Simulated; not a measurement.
# Ta3W2: geometry relaxation (part 1 of 2)

The run: geometry relaxation of Ta3W2 (Fmmm, 5 atoms in the cell). Method and program: DFT PBE, scalar-relativistic, plane waves, PAW, no spin polarisation.

The structure was made by a generator, so it may or may not be a known phase. Figures and captions count atoms from 1; the log counts them from 0 in places.

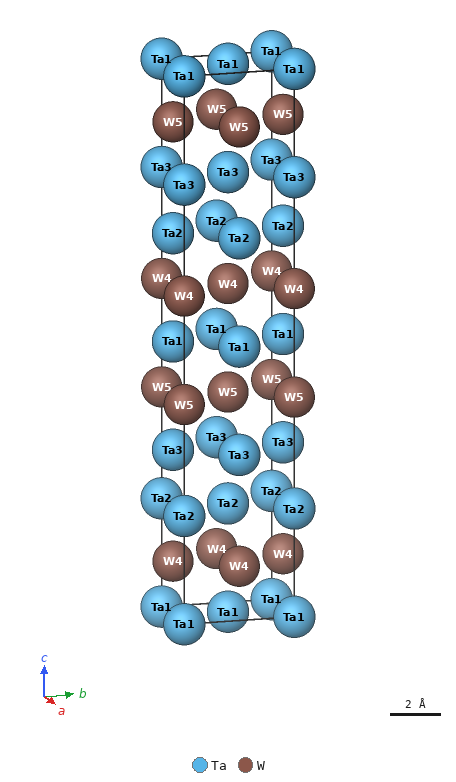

The starting structure (spheres-only view of the cell 4 times as large as that of the calculation, set on its symmetry axes, seen slightly off an axis; atoms are numbered from 1 in the order of the input).

## Input file
```yaml
crystal:
  lattice:
    - [0.0, 2.3267738, 11.4202129]
    - [1.6248488, 0.0, 11.4202129]
    - [1.6248488, 2.3267738, 0.0]
  atoms:
    - { symbol: Ta, position: [0.0, 0.0, 0.0] }
    - { symbol: Ta, position: [0.197637, 0.197637, 0.802363] }
    - { symbol: Ta, position: [0.802363, 0.802363, 0.197637] }
    - { symbol: W, position: [0.599014, 0.599014, 0.400986] }
    - { symbol: W, position: [0.400986, 0.400986, 0.599014] }
basis:
  ecutwfc: 420
kpoints:
  mp_grid: { grid: [14, 14, 14] }
hamiltonian:
  xc: pbe
scf:
  occupations: { method: fermi_dirac, width: 0.15 }
output:
  forces: true
  stress: true
  eigenvalues: true
relax:
  adjacent_minimum: "off"
  f_tol: 0.001
  max_steps: 60
  cell: { stress_tol: 0.01 }
```

Run as:
```bash
dft run input.yaml --threads 1 --pin off --max-ram 3072MiB --backend cpu --events-out ev --progress --plain --runs-dir out
```

## Output
```
basis.fft_grid_basis auto: the FFT boxes are laid along the combinations [[1, -1, 0], [0, 1, 0], [0, 0, 1]] of the cell's own vectors, 2.838, 11.535 and 2.838 Å long. The dense box has 20×80×20 points. Along the cell's own vectors, as sized, it would have 80×80×20, 4.00 times as many. basis.fft_grid_basis: typed keeps the cell's own vectors: state it where this run's energies or levels are differenced outside the engine with another run's, or held beside a run that keeps those vectors.
band count auto-derived: 42 (N_el = 67.0; filled up to band 34; 41 by the electrons, moments and atoms)
Engine: dft, x86_64-unknown-linux-gnu
Pseudopotentials: kind: paw
Pseudopotential: Ta, paw, valence charge 13, recommended cutoff 420 eV (normal), Ta.paw
Pseudopotential: W, paw, valence charge 14, recommended cutoff 420 eV (normal), W.paw
Functional definition: PBE
  parameter kappa = 0.804
  parameter beta = 0.06672455060314922
  exchange = pbe_x(kappa = kappa, mu = beta*pi^2/3)
  correlation = pbe_c(beta = beta)
Crystal: 5 atoms, lattice volume = 86.352 Å³
Basis set: ecut = 420 eV, 1689 PW (Γ), FFT grids on a1−a2, a2, a3, exchange–correlation on 40×160×40 points (8 copies of the dense FFT grid, shifted against one another)
Bands: 42, of which v1, the nominal top of the filled ones, is band 34 counted from 1 (33 counted from 0)
Symmetry: 8 space group operations
Space group: Fmmm (ITA 69), of the structure as read, at distance tolerance 4.4e-5 Å
k-points: 428 of 2744
Non-local potential: Ta, projectors of the file, l = 0: 3, l = 1: 2, l = 2: 2, l = 3: 1
Non-local potential: W, projectors of the file, l = 0: 3, l = 1: 2, l = 2: 2, l = 3: 1
PAW form: soft (Blöchl's): semilocal exchange-correlation on the pseudo side does not see the compensation charge
PAW one-centre angular grid: Ta, 590 points (default); XC on 64 Gauss nodes
PAW one-centre angular grid: W, 590 points (default); XC on 64 Gauss nodes
Initial density: superposition of atomic densities (neutral atoms: chi_scale 0, normalization atom), corrected by the library's trained network
Initial wavefunctions: pseudopotential atomic-orbital guess
Functional: x = pbe(κ = 0.804, μ = 0.2195149727645171), c = pbe(β = 0.06672455060314922)
SCF iter   1: F=—  HF=-50566.796584 eV  |F-HF|=—  |Δ(HF+E_count)|=         —  Δρ=4.54e-3  dr2=7.45e-2  ethr=1.77e-3  ⟨swp⟩=4.4  Hψ=66674  notcnv=0
preconditioner: auto → Kerker (q_TF=auto, 2.615 Å⁻¹)  [metal: Δε(μ)=0.001 eV  Ē_g=4.981 eV  σ=0.150 eV  W_gap=0.00  n_scr=24 (ndim 8)  ℏωp=20.8 eV  f_vac=0.000  D(μ)=4.33/eV (n_scr^D=44)]
SCF iter   2: F=—  HF=-50566.790274 eV  |F-HF|=—  |Δ(HF+E_count)|=   6.31e-3  Δρ=1.93e-3  dr2=7.08e-3  ethr=1.11e-4  ⟨swp⟩=1.0  Hψ=21400  notcnv=0
SCF iter   3: F=—  HF=-50566.789433 eV  |F-HF|=—  |Δ(HF+E_count)|=   8.41e-4  Δρ=8.07e-4  dr2=1.16e-3  ethr=1.06e-5  ⟨swp⟩=1.0  Hψ=17984  notcnv=0
SCF iter   4: F=—  HF=-50566.789222 eV  |F-HF|=—  |Δ(HF+E_count)|=   2.11e-4  Δρ=1.52e-4  dr2=4.24e-5  ethr=1.73e-6  ⟨swp⟩=2.0  Hψ=23074  notcnv=0
SCF iter   5: F=—  HF=-50566.789196 eV  |F-HF|=—  |Δ(HF+E_count)|=   2.56e-5  Δρ=4.68e-5  dr2=2.47e-6  ethr=6.33e-8  ⟨swp⟩=2.0  Hψ=22985  notcnv=0
SCF iter   6: F=—  HF=-50566.789196 eV  |F-HF|=—  |Δ(HF+E_count)|=   3.18e-7  Δρ=1.02e-5  dr2=2.46e-7  ethr=3.68e-9  ⟨swp⟩=2.0  Hψ=23862  notcnv=0
SCF iter   7: F=-50566.789196 eV  HF=-50566.789196 eV  |F-HF|=5.21e-9  |Δ(HF+E_count)|=   1.94e-8  Δρ=1.75e-6  dr2=6.28e-9  ethr=1.49e-10  ⟨swp⟩=5.2  Hψ=60982  notcnv=0
SCF 1 converged in 7 iterations: F = -50566.789196 eV  dr2 = 6.28e-9
  greatest PAW one-centre occupation: 1.000 electrons in one spin orbital (limit 2), on the W atom at site 4 (counted from 0), in its partial waves of l = 0
relax step   1: F+E_penalty+E_count = -50566.78919578 eV  Δ(F+E_penalty+E_count) = +0.000e0 eV  max|allowed force component| = 5.502e-3 eV/Å  Δτ_max = 0.0000 Å  P = +0.478 GPa  Ω = 86.352 Å³  (7 SCF iters, dr2 threshold 1.00e-7 eV, accepted)
Crystal: 5 atoms, lattice volume = 87.145 Å³
Basis set: ecut = 420 eV, 1709 PW (Γ), FFT grids on a1−a2, a2, a3, exchange–correlation on 40×160×40 points (8 copies of the dense FFT grid, shifted against one another)
Initial density: handed on by an earlier stage of this run
Initial wavefunctions: those handed on with the density
iter 1 solved again at ethr=1.14e-4 eV; its pass at ethr=3.10e-3 eV (dr2=7.61e-2 eV) is discarded
SCF iter   1: F=—  HF=-50566.789160 eV  |F-HF|=—  |Δ(HF+E_count)|=         —  Δρ=2.29e-3  dr2=7.59e-2  ethr=1.14e-4  ⟨swp⟩=1.0  Hψ=77128  notcnv=0
preconditioner: auto → Kerker (q_TF=auto, 2.611 Å⁻¹)  [metal: Δε(μ)=0.005 eV  Ē_g=4.943 eV  σ=0.150 eV  W_gap=0.01  n_scr=24 (ndim 8)  ℏωp=20.7 eV  f_vac=0.000  D(μ)=4.40/eV (n_scr^D=44)]
SCF iter   2: F=—  HF=-50566.786570 eV  |F-HF|=—  |Δ(HF+E_count)|=   2.59e-3  Δρ=7.32e-4  dr2=5.15e-3  ethr=1.13e-4  ⟨swp⟩=1.0  Hψ=17980  notcnv=0
SCF iter   3: F=—  HF=-50566.786296 eV  |F-HF|=—  |Δ(HF+E_count)|=   2.74e-4  Δρ=3.36e-4  dr2=5.00e-4  ethr=7.69e-6  ⟨swp⟩=1.0  Hψ=17976  notcnv=0
SCF iter   4: F=—  HF=-50566.786218 eV  |F-HF|=—  |Δ(HF+E_count)|=   7.77e-5  Δρ=9.70e-5  dr2=1.85e-5  ethr=7.46e-7  ⟨swp⟩=2.1  Hψ=20278  notcnv=0
SCF iter   5: F=—  HF=-50566.786215 eV  |F-HF|=—  |Δ(HF+E_count)|=   3.09e-6  Δρ=2.91e-5  dr2=8.46e-7  ethr=2.77e-8  ⟨swp⟩=2.0  Hψ=23182  notcnv=0
SCF iter   6: F=-50566.786214 eV  HF=-50566.786215 eV  |F-HF|=2.05e-7  |Δ(HF+E_count)|=   1.26e-7  Δρ=6.29e-6  dr2=2.15e-7  ethr=7.46e-10  ⟨swp⟩=5.9  Hψ=67170  notcnv=0
SCF 2 converged in 6 iterations: F = -50566.786214 eV  dr2 = 2.15e-7
relax step   2: F+E_penalty+E_count = -50566.78621443 eV  Δ(F+E_penalty+E_count) = +2.981e-3 eV  max|allowed force component| = 1.876e-2 eV/Å  Δτ_max = 0.0028 Å  P = -1.623 GPa  Ω = 87.145 Å³  energy of the carried Pulay correction = -3.062e-4 eV  (6 SCF iters, dr2 threshold 5.00e-7 eV, rejected (line search))
Crystal: 5 atoms, lattice volume = 86.551 Å³
iter 1 solved again at ethr=6.63e-5 eV; its pass at ethr=3.10e-3 eV (dr2=4.44e-2 eV) is discarded
SCF iter   1: F=—  HF=-50566.791398 eV  |F-HF|=—  |Δ(HF+E_count)|=         —  Δρ=1.76e-3  dr2=4.45e-2  ethr=6.63e-5  ⟨swp⟩=1.0  Hψ=65818  notcnv=0
preconditioner: auto → Kerker (q_TF=auto, 2.614 Å⁻¹)  [metal: Δε(μ)=0.005 eV  Ē_g=4.977 eV  σ=0.150 eV  W_gap=0.01  n_scr=24 (ndim 8)  ℏωp=20.7 eV  f_vac=0.000  D(μ)=4.36/eV (n_scr^D=44)]
SCF iter   2: F=—  HF=-50566.789863 eV  |F-HF|=—  |Δ(HF+E_count)|=   1.53e-3  Δρ=5.17e-4  dr2=3.14e-3  ethr=6.63e-5  ⟨swp⟩=1.0  Hψ=17980  notcnv=0
SCF iter   3: F=—  HF=-50566.789710 eV  |F-HF|=—  |Δ(HF+E_count)|=   1.53e-4  Δρ=2.45e-4  dr2=2.76e-4  ethr=4.69e-6  ⟨swp⟩=1.0  Hψ=17976  notcnv=0
SCF iter   4: F=—  HF=-50566.789676 eV  |F-HF|=—  |Δ(HF+E_count)|=   3.39e-5  Δρ=6.46e-5  dr2=9.92e-6  ethr=4.12e-7  ⟨swp⟩=2.3  Hψ=21652  notcnv=0
SCF iter   5: F=—  HF=-50566.789657 eV  |F-HF|=—  |Δ(HF+E_count)|=   1.94e-5  Δρ=2.01e-5  dr2=4.52e-7  ethr=1.48e-8  ⟨swp⟩=2.0  Hψ=22879  notcnv=0
SCF iter   6: F=—  HF=-50566.789657 eV  |F-HF|=—  |Δ(HF+E_count)|=   5.10e-8  Δρ=3.19e-6  dr2=3.41e-8  ethr=6.75e-10  ⟨swp⟩=2.0  Hψ=23586  notcnv=0
SCF iter   7: F=—  HF=-50566.789657 eV  |F-HF|=—  |Δ(HF+E_count)|=   1.16e-9  Δρ=8.91e-7  dr2=1.89e-9  ethr=5.09e-11  ⟨swp⟩=1.4  Hψ=18314  notcnv=0
SCF iter   8: F=—  HF=-50566.789657 eV  |F-HF|=—  |Δ(HF+E_count)|=  9.46e-11  Δρ=1.61e-7  dr2=7.30e-11  ethr=2.82e-12  ⟨swp⟩=1.5  Hψ=18980  notcnv=0
SCF iter   9: F=-50566.789657 eV  HF=-50566.789657 eV  |F-HF|=0.00e0  |Δ(HF+E_count)|=  7.28e-12  Δρ=2.35e-8  dr2=1.55e-12  ethr=1.00e-12  ⟨swp⟩=5.3  Hψ=80542  notcnv=0
SCF 3 converged in 9 iterations: F = -50566.789657 eV  dr2 = 1.55e-12
relax step   3: F+E_penalty+E_count = -50566.78965656 eV  Δ(F+E_penalty+E_count) = -4.608e-4 eV  max|allowed force component| = 6.129e-3 eV/Å  Δτ_max = 0.0004 Å  P = -0.067 GPa  Ω = 86.551 Å³  energy of the carried Pulay correction = -7.705e-5 eV  (9 SCF iters, accepted)
Crystal: 5 atoms, lattice volume = 86.545 Å³
iter 1 solved again at ethr=1.55e-7 eV; its pass at ethr=3.10e-3 eV (dr2=1.04e-4 eV) is discarded
SCF iter   1: F=—  HF=-50566.789730 eV  |F-HF|=—  |Δ(HF+E_count)|=         —  Δρ=1.67e-4  dr2=1.08e-4  ethr=1.55e-7  ⟨swp⟩=2.0  Hψ=77713  notcnv=0
preconditioner: auto → Kerker (q_TF=auto, 2.614 Å⁻¹)  [metal: Δε(μ)=0.007 eV  Ē_g=4.977 eV  σ=0.150 eV  W_gap=0.01  n_scr=24 (ndim 8)  ℏωp=20.7 eV  f_vac=0.000  D(μ)=4.36/eV (n_scr^D=44)]
SCF iter   2: F=—  HF=-50566.789727 eV  |F-HF|=—  |Δ(HF+E_count)|=   3.01e-6  Δρ=7.26e-5  dr2=7.80e-6  ethr=1.55e-7  ⟨swp⟩=1.1  Hψ=18059  notcnv=0
SCF iter   3: F=—  HF=-50566.789701 eV  |F-HF|=—  |Δ(HF+E_count)|=   2.54e-5  Δρ=3.08e-5  dr2=1.81e-6  ethr=1.16e-8  ⟨swp⟩=1.3  Hψ=18194  notcnv=0
SCF iter   4: F=-50566.789701 eV  HF=-50566.789701 eV  |F-HF|=6.47e-8  |Δ(HF+E_count)|=   3.07e-7  Δρ=7.72e-6  dr2=8.26e-8  ethr=1.34e-10  ⟨swp⟩=4.1  Hψ=67638  notcnv=0
SCF 4 converged in 4 iterations: F = -50566.789701 eV  dr2 = 8.26e-8
relax step   4: F+E_penalty+E_count = -50566.78970085 eV  Δ(F+E_penalty+E_count) = -4.429e-5 eV  max|allowed force component| = 3.827e-3 eV/Å  Δτ_max = 0.0002 Å  P = -0.059 GPa  Ω = 86.545 Å³  energy of the carried Pulay correction = -7.505e-5 eV  (4 SCF iters, dr2 threshold 8.98e-8 eV, accepted)
Crystal: 5 atoms, lattice volume = 86.520 Å³
iter 1 solved again at ethr=6.53e-7 eV; its pass at ethr=3.10e-3 eV (dr2=4.37e-4 eV) is discarded
SCF iter   1: F=—  HF=-50566.789770 eV  |F-HF|=—  |Δ(HF+E_count)|=         —  Δρ=2.51e-4  dr2=4.43e-4  ethr=6.53e-7  ⟨swp⟩=2.5  Hψ=77970  notcnv=0
preconditioner: auto → Kerker (q_TF=auto, 2.614 Å⁻¹)  [metal: Δε(μ)=0.008 eV  Ē_g=4.978 eV  σ=0.150 eV  W_gap=0.01  n_scr=24 (ndim 8)  ℏωp=20.7 eV  f_vac=0.000  D(μ)=4.36/eV (n_scr^D=44)]
SCF iter   2: F=—  HF=-50566.789753 eV  |F-HF|=—  |Δ(HF+E_count)|=   1.74e-5  Δρ=9.39e-5  dr2=2.82e-5  ethr=6.53e-7  ⟨swp⟩=1.0  Hψ=17992  notcnv=0
SCF iter   3: F=—  HF=-50566.789726 eV  |F-HF|=—  |Δ(HF+E_count)|=   2.66e-5  Δρ=4.33e-5  dr2=5.74e-6  ethr=4.21e-8  ⟨swp⟩=1.1  Hψ=18049  notcnv=0
SCF iter   4: F=—  HF=-50566.789725 eV  |F-HF|=—  |Δ(HF+E_count)|=   7.71e-7  Δρ=1.43e-5  dr2=3.07e-7  ethr=8.57e-9  ⟨swp⟩=2.0  Hψ=21486  notcnv=0
SCF iter   5: F=-50566.789725 eV  HF=-50566.789725 eV  |F-HF|=7.57e-9  |Δ(HF+E_count)|=   7.09e-8  Δρ=3.93e-6  dr2=1.35e-8  ethr=4.66e-11  ⟨swp⟩=5.3  Hψ=61047  notcnv=0
SCF 5 converged in 5 iterations: F = -50566.789725 eV  dr2 = 1.35e-8
relax step   5: F+E_penalty+E_count = -50566.78972520 eV  Δ(F+E_penalty+E_count) = -2.436e-5 eV  max|allowed force component| = 9.384e-4 eV/Å  Δτ_max = 0.0004 Å  P = +0.002 GPa  Ω = 86.520 Å³  energy of the carried Pulay correction = -6.516e-5 eV  (5 SCF iters, dr2 threshold 3.13e-8 eV, accepted)
Crystal: 5 atoms, lattice volume = 86.521 Å³
iter 1 solved again at ethr=7.41e-9 eV; its pass at ethr=3.10e-3 eV (dr2=4.97e-6 eV) is discarded
SCF iter   1: F=—  HF=-50566.789748 eV  |F-HF|=—  |Δ(HF+E_count)|=         —  Δρ=4.54e-5  dr2=5.11e-6  ethr=7.41e-9  ⟨swp⟩=2.4  Hψ=78142  notcnv=0
preconditioner: auto → Kerker (q_TF=auto, 2.614 Å⁻¹)  [metal: Δε(μ)=0.007 eV  Ē_g=4.978 eV  σ=0.150 eV  W_gap=0.01  n_scr=24 (ndim 8)  ℏωp=20.7 eV  f_vac=0.000  D(μ)=4.36/eV (n_scr^D=44)]
SCF iter   2: F=—  HF=-50566.789729 eV  |F-HF|=—  |Δ(HF+E_count)|=   1.94e-5  Δρ=2.25e-5  dr2=3.52e-7  ethr=7.41e-9  ⟨swp⟩=1.2  Hψ=18113  notcnv=0
SCF iter   3: F=—  HF=-50566.789729 eV  |F-HF|=—  |Δ(HF+E_count)|=   3.25e-8  Δρ=9.52e-6  dr2=8.60e-8  ethr=5.26e-10  ⟨swp⟩=1.3  Hψ=18274  notcnv=0
SCF iter   4: F=—  HF=-50566.789729 eV  |F-HF|=—  |Δ(HF+E_count)|=   7.25e-9  Δρ=2.01e-6  dr2=5.74e-9  ethr=1.28e-10  ⟨swp⟩=2.0  Hψ=21846  notcnv=0
SCF iter   5: F=-50566.789729 eV  HF=-50566.789729 eV  |F-HF|=1.02e-10  |Δ(HF+E_count)|=  8.08e-10  Δρ=6.19e-7  dr2=2.30e-10  ethr=5.84e-12  ⟨swp⟩=4.0  Hψ=54157  notcnv=0
SCF 6 converged in 5 iterations: F = -50566.789729 eV  dr2 = 2.30e-10
relax step   6: F+E_penalty+E_count = -50566.78972866 eV  Δ(F+E_penalty+E_count) = -3.461e-6 eV  max|allowed force component| = 7.349e-5 eV/Å  Δτ_max = 0.0001 Å  P = +0.000 GPa  Ω = 86.521 Å³  energy of the carried Pulay correction = -6.555e-5 eV  (5 SCF iters, dr2 threshold 3.92e-9 eV, accepted)
Initial wavefunctions: pseudopotential atomic-orbital guess (no wavefunctions were taken with the density)
iter 1 solved again at ethr=3.97e-9 eV; its pass at ethr=3.10e-3 eV (dr2=2.66e-6 eV) is discarded
SCF iter   1: F=—  HF=-50566.789804 eV  |F-HF|=—  |Δ(HF+E_count)|=         —  Δρ=7.49e-5  dr2=1.04e-7  ethr=3.97e-9  ⟨swp⟩=4.1  Hψ=123906  notcnv=0
SCF iter   2: F=—  HF=-50566.789791 eV  |F-HF|=—  |Δ(HF+E_count)|=   1.29e-5  Δρ=3.81e-5  dr2=2.69e-8  ethr=1.55e-10  ⟨swp⟩=1.2  Hψ=18192  notcnv=0
SCF iter   3: F=—  HF=-50566.789793 eV  |F-HF|=—  |Δ(HF+E_count)|=   2.14e-6  Δρ=2.97e-7  dr2=8.57e-11  ethr=4.02e-11  ⟨swp⟩=1.0  Hψ=17976  notcnv=0
SCF iter   4: F=—  HF=-50566.789793 eV  |F-HF|=—  |Δ(HF+E_count)|=    0.00e0  Δρ=1.31e-7  dr2=5.04e-12  ethr=1.00e-12  ⟨swp⟩=1.3  Hψ=18367  notcnv=0
SCF iter   5: F=-50566.789793 eV  HF=-50566.789793 eV  |F-HF|=0.00e0  |Δ(HF+E_count)|=  2.18e-11  Δρ=3.04e-8  dr2=7.05e-13  ethr=1.00e-12  ⟨swp⟩=6.0  Hψ=72333  notcnv=0
SCF 7 converged in 5 iterations: F = -50566.789793 eV  dr2 = 7.05e-13
relax step   7: F+E_penalty+E_count = -50566.78979309 eV  Δ(F+E_penalty+E_count) = -6.443e-5 eV  max|allowed force component| = 8.239e-5 eV/Å  Δτ_max = 0.0000 Å  P = +0.001 GPa  Ω = 86.521 Å³  stress off target by 1.39e-3 GPa  SCF on the basis re-selected at this cell (its energy is not comparable with the rows above)  (5 SCF iters)
```

The PBE cell relaxation behind this (5 atoms in its input) took 4.3 min (wall time) on one thread of Intel Xeon 6975P-C (Granite Rapids), with a peak memory of 1.2 GiB. The host was shared, so the time is rough. The program was a development build.
